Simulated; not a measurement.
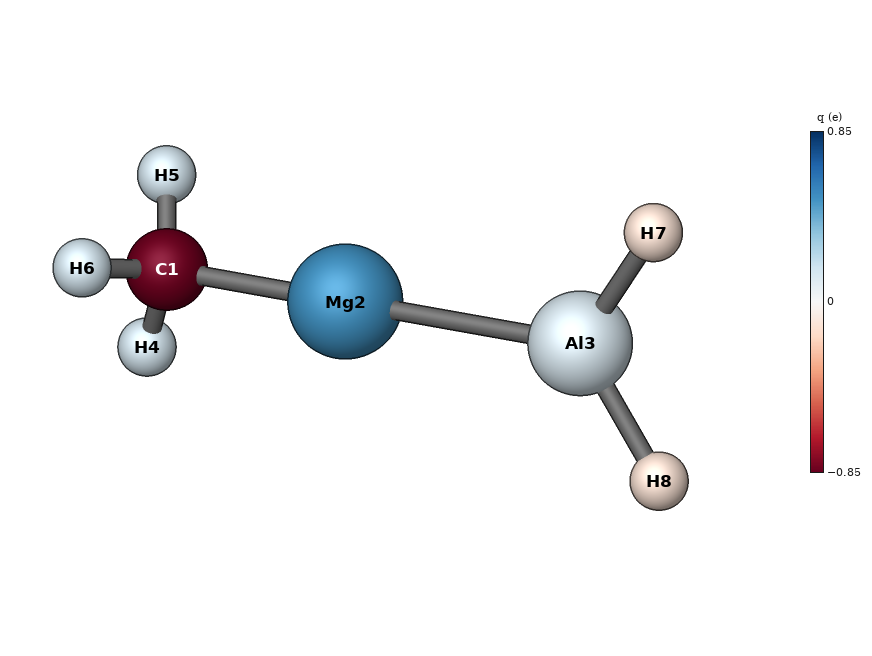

Atoms are coloured by their Mulliken charges. The computed structure is the end point of a PBE0-D4/def2-TZVP optimisation. No frequency run is at hand to confirm it as a minimum. Level of theory: RKS PBE0-D4/def2-TZVP.

**Which atom carries the highest charge (most positive or least negative)?**

Mg2 (0.51 e).

**And the lowest?**

C1 (−0.83 e).

Give the Mulliken charges atom by atom.

```tsv
atom	value (e)
C1	−0.83
Mg2	0.51
Al3	0.12
H4	0.14
H5	0.14
H6	0.14
H7	−0.12
H8	−0.12
```

Mulliken values depend strongly on the basis set and can even reverse the polarity of a bond.

Timing: the PBE0-D4/def2-TZVP relaxation behind this (8 atoms in its input) needed 25 s on 2 threads of Arm Neoverse N1. The host was shared, and the program was a development build.
